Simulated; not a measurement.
# H2Se···CS2: what the fields show

```xyz
6

Se   -0.3527   -0.0182   -2.3740
H    -1.1013    0.3563   -1.1688
H     0.8885   -0.1303   -1.6001
S     1.4524   -0.9424    1.5243
C     0.1892   -0.0694    1.7171
S    -1.0761    0.8042    1.9014
```

Geometry: PBE0-D4/def2-TZVP.

Theory: RKS PBE0-D4/def2-TZVPPD.

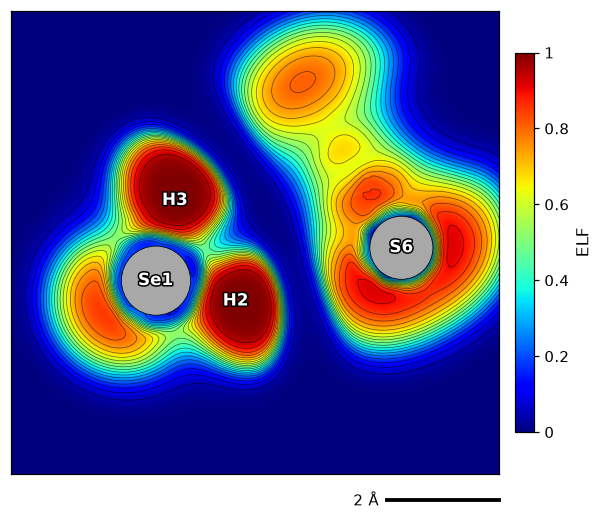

Figure 1. Electron localisation function on the plane of atoms H2, Se1 and H3. Grey discs cover the atomic cores.

### Describe what can be read from this map.

Atoms in the plane: Se, H and S. S6···H2 (3.10 Å): the ELF dips to about 0 between them (a non-bonded, intermolecular contact). Se–H (1.47 Å): the ELF climbs to about 1 towards the hydrogen, as it does in any bond to H. The ELF also peaks beside Se1, S6 and S4, away from the bonds: lone-pair regions.

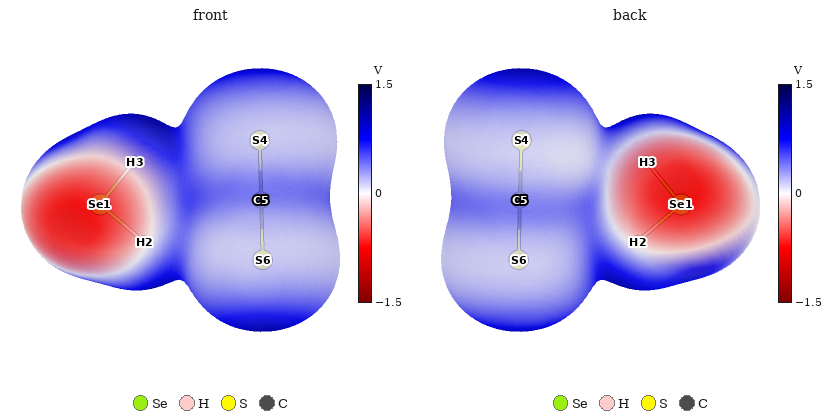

Figure 2. The electrostatic potential painted on the density surface at 0.002 e/bohr³, seen from the front and from behind; the colour scale runs from red (negative) to blue (positive).

### Describe the electrostatic potential map.

The most negative region (about −0.8 V) lies over Se1, the most positive (about +1.1 V) over H2, H3, S4 and S6.

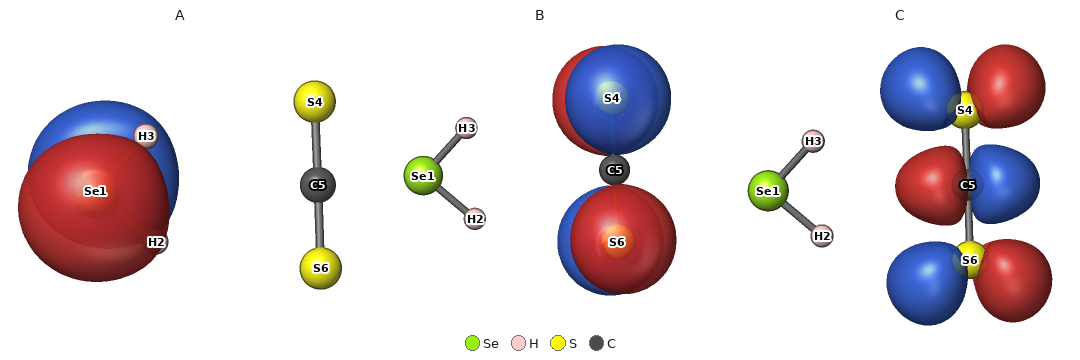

Figure 3. Three frontier orbitals at ±0.1 Å⁻³ᐟ² (blue and red are the two phases), in no order.

### Order the three orbitals by energy and name them.

B is the HOMO−1 (−8.01 eV). It lies mainly on S4 (about 45 %) and S6 (about 45 %); largely a combination of lone pairs on S4 and S6. A is the HOMO (−7.06 eV). By Hirshfeld shares it lies mainly on Se1 (about 90 %); largely a lone pair of Se1. C is the LUMO (−2.25 eV). By Hirshfeld shares it lies mainly on S6 (about 35 %), S4 (about 35 %) and C5 (about 30 %).

### What is the HOMO–LUMO gap?

4.81 eV between the orbital energies.

The PBE0-D4/def2-TZVPPD run behind this (6 atoms in its input) took 1.2 s of wall time on 4 threads of AMD EPYC 9R45. Command: `dft run in.yaml --threads 4 --pin off --events-out ev --progress --plain --max-ram 9574MiB`. The host was shared, so the time is rough. The program was a development build.
